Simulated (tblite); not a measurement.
**BSiPH3OF (SMILES FB1OP[SiH2]1) at GFN2-xTB**

What is the vertical singlet–triplet gap of BSiPH3OF at GFN2-xTB? 

The calculation is run with tblite 0.8.0.

33 further runs of the same task are left out: 33 set aside as unsound or not needed.

## 1. The structure to begin with

BSiPH3OF has 8 atoms, charge 0, and is taken as a singlet. As SMILES, `FB1OP[SiH2]1`. The shape is that of a GFN2-xTB optimisation.

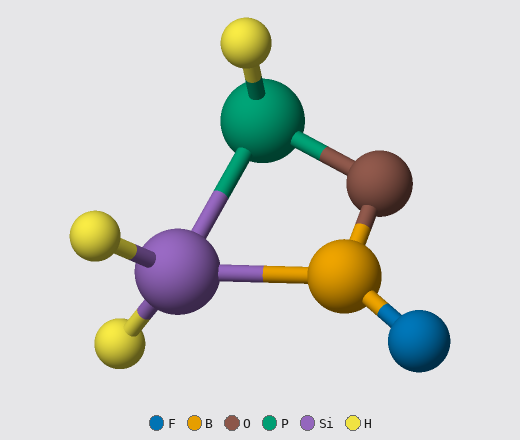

Viewed from a chosen angle; fluorine blue, boron amber, oxygen brown, phosphorus teal, silicon purple, hydrogen yellow.

## 2. Energy and forces at GFN2-xTB

File script.py:

```python
import json
import numpy as np
from tblite.interface import Calculator

symbols = ["F", "B", "O", "P", "Si", "H", "H", "H"]
numbers = np.array([9, 5, 8, 15, 14, 1, 1, 1])
positions = np.array([
    [0.194120, 2.470570, 0.553810],
    [-0.049830, 1.182390, 0.384700],
    [-0.644380, 0.479340, 1.367300],
    [-0.856120, -1.141490, 0.813600],
    [0.204710, -0.207220, -1.017940],
    [0.316350, -1.619790, 1.415710],
    [1.497220, -0.838390, -1.320730],
    [-0.662060, -0.325410, -2.196460],
]) / 0.5291772  # angstrom to bohr

calc = Calculator("GFN2-xTB", numbers, positions, charge=0, uhf=0)
calc.set("verbosity", 0)
calc.set("accuracy", 0.1)
calc.add("spin-polarization", 1.0)
wfn = calc.singlepoint()

print(f"Total energy: {wfn.get('energy') * 627.5095:.8f} kcal/mol")
eps = np.atleast_2d(wfn.get("orbital-energies")) * 27.211386
occ = np.atleast_2d(wfn.get("orbital-occupations"))
filled = occ.sum(axis=0) if eps.shape[0] == 1 else occ[0]
homo = np.nonzero(filled > 0.5)[0].max()
print("  MO   occupation   energy/eV")
for i in range(max(0, homo - 4), min(eps.shape[1], homo + 5)):
    print(f"{i + 1:4d} {filled[i]:10.4f} {eps[0, i]:12.4f}")
mu = wfn.get("dipole") * 2.541746
print(f"Dipole moment: {np.linalg.norm(mu):.4f} D, components " + " ".join(f"{c:.4f}" for c in mu))
q = wfn.get("charges")
g = wfn.get("gradient")
print("atom     charge      dE/dx        dE/dy        dE/dz   (Eh/bohr)")
for i, s in enumerate(symbols):
    print(f"{s:<2}{i + 1:<3} {q[i]:9.4f} {g[i, 0]:12.7f} {g[i, 1]:12.7f} {g[i, 2]:12.7f}")
print(f"gradient norm {np.linalg.norm(g):.6f} Eh/bohr")
out = {k: np.asarray(wfn.get(k)).tolist() for k in ("energy", "gradient", "charges", "dipole", "orbital-energies", "orbital-occupations")}
out.update(symbols=symbols, positions=(positions * 0.529177210903).tolist())
json.dump(out, open("results.json", "w"))
```

Run with:

```bash
$ python script.py
```

Standard output:

```text
Total energy: -9970.73572389 kcal/mol
  MO   occupation   energy/eV
  10     1.0000     -13.6335
  11     1.0000     -12.4969
  12     1.0000     -11.8292
  13     1.0000     -11.0123
  14     1.0000     -10.2812
  15     0.0000      -7.1100
  16     0.0000      -6.6346
  17     0.0000      -6.0518
  18     0.0000      -4.9995
Dipole moment: 2.8527 D, components 1.5708 -1.1252 -2.0987
atom     charge      dE/dx        dE/dy        dE/dz   (Eh/bohr)
F 1     -0.2701    0.0000922    0.0001952    0.0000028
B 2      0.4328   -0.0001373   -0.0001821    0.0000211
O 3     -0.4152    0.0000232    0.0000364    0.0000165
P 4     -0.0772    0.0000736   -0.0000948    0.0000765
Si5      0.3961    0.0000387    0.0000100   -0.0000816
H 6      0.0511   -0.0000927    0.0000223   -0.0000291
H 7     -0.0565    0.0000204    0.0000084    0.0000141
H 8     -0.0611   -0.0000182    0.0000045   -0.0000205
gradient norm 0.000376 Eh/bohr
```

It took 0.29 s on 1 thread of Intel Xeon at 2.50GHz (Skylake/Cascade Lake), shared host.

## 3. The triplet, same level

File molecule.xyz:

```xyz
8

F      0.194120     2.470570     0.553810
B     -0.049830     1.182390     0.384700
O     -0.644380     0.479340     1.367300
P     -0.856120    -1.141490     0.813600
Si     0.204710    -0.207220    -1.017940
H      0.316350    -1.619790     1.415710
H      1.497220    -0.838390    -1.320730
H     -0.662060    -0.325410    -2.196460
```

File xtb_job.py:

```python
import json
import numpy as np
from ase.io import read
from tblite.ase import TBLite
from ase.units import kJ, mol as mol_
from ase.units import Debye

system = read("molecule.xyz")
start = system.get_positions()

system.calc = TBLite(
    method="GFN2-xTB",
    multiplicity=3,
    accuracy=0.1,
    spin_polarization=1.0,
    verbosity=0,
)
print(f"Potential energy: {system.get_potential_energy() / (kJ / mol_):.6f} kJ/mol")
print(f"Dipole: {np.linalg.norm(system.get_dipole_moment()) / Debye:.4f} D")
print("Charges:", np.round(system.get_charges(), 4))
print("Forces (eV/angstrom):")
for a, F in zip(system, system.get_forces()):
    print(f"{a.symbol:<2} {F[0]:11.6f} {F[1]:11.6f} {F[2]:11.6f}")
json.dump(dict(energy=system.get_potential_energy(), forces=system.get_forces().tolist(), dipole=system.get_dipole_moment().tolist(), charges=system.get_charges().tolist(),
               symbols=system.get_chemical_symbols(), start=start.tolist(), final=system.positions.tolist()), open("results.json", "w"))
```

Run with:

```bash
$ python xtb_job.py
```

Standard output:

```text
Potential energy: -41405.201936 kJ/mol
Dipole: 3.7909 D
Charges: [-0.2755  0.382  -0.4105 -0.0017  0.3614  0.0637 -0.0634 -0.0561]
Forces (eV/angstrom):
F     0.303683    0.834825   -0.260406
B     0.436903   -1.066074   -1.423991
O    -1.432452   -1.784769    2.115720
P     0.086575    1.481884    0.372176
Si    0.478311    1.373077    0.136774
H    -0.015237   -0.071569    0.059411
H     0.288432   -0.301182   -0.540571
H    -0.146214   -0.466193   -0.459114
```

Wall time 1.6 s (1 thread of Intel Xeon at 2.50GHz (Skylake/Cascade Lake), shared host); peak memory 0.087 GiB.

## 4. Summary of results

At GFN2-xTB:

| quantity | value |
| --- | --- |
| singlet: total energy | -15.88938 Eh |
| singlet: dipole moment | 2.85 D |
| singlet: HOMO energy | -10.28 eV |
| singlet: LUMO energy | -7.11 eV |
| singlet: HOMO–LUMO gap | 3.17 eV |
| singlet: largest force on an atom | 0.012 eV/Å |
| triplet: total energy | -15.77041 Eh |
| triplet: dipole moment | 3.79 D |
| triplet: largest force on an atom | 3.117 eV/Å |
| vertical energy of the triplet above the singlet | 3.237 eV |

In words: At this shape the triplet lies 3.24 eV (312 kJ/mol) above the singlet. Mulliken charges (singlet) run from -0.42 on O3 to +0.43 on B2.
